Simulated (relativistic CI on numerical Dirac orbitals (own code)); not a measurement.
```
atom Rh  Z=45  charge=3  electrons=42
nucleus A=103  rms_radius_fm=4.4945
hamiltonian dirac-coulomb  breit=on  qed=on  c_scale=1
orbitals kli  potential=per-configuration
slater_scale 0.8
correlation none
mixing on
configurations
  [Kr] 4d6
  [Ne] 3s2 3p5 3d10 4s2 4p6 4d7
end
absorption M2,3 T=300 lorentz=2 gauss=0.4
crystal_field D3d 10Dq=25150 Dsigma=-170 Dtau=220
```

Multiplet model: relativistic Dirac–Coulomb–Breit theory, one configuration a step, Slater integrals scaled by 0.8, 300 K, Voigt broadening (Lorentzian 2 eV, Gaussian 0.4 eV full widths), computed with a radial Dirac CI code.

The M₂,₃ X-ray absorption spectrum that results, with the strongest transitions as sticks:

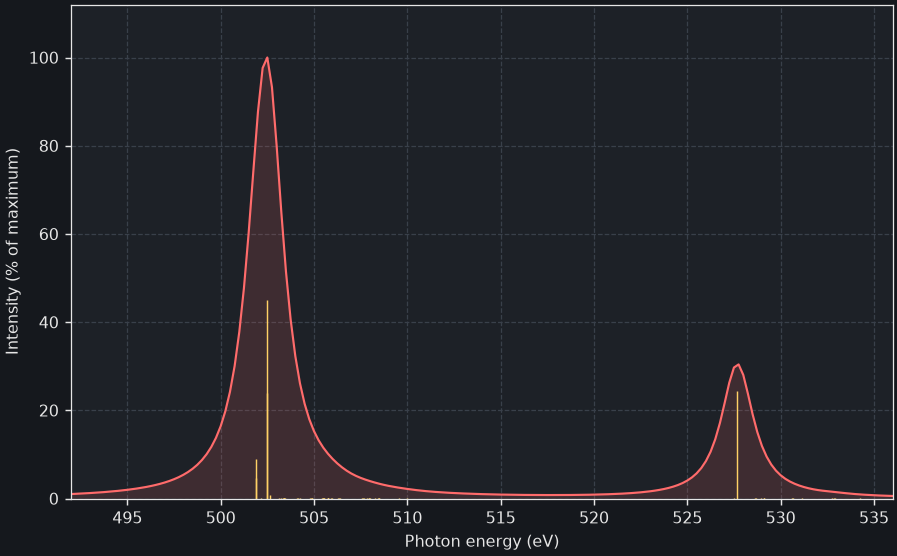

The main maxima lie at 502.4 eV (100) and 527.7 eV (30), heights in % of the largest; the centroid is at 508.2 eV. The lower edge holds 0.77 of the intensity (branching ratio, edges parted at 520 eV), and the core spin-orbit splitting of the orbitals is 25.3 eV. The ground state has S = 0.06.

Caveat: free-ion energies, so absolute edge positions are off by a few eV from solids.
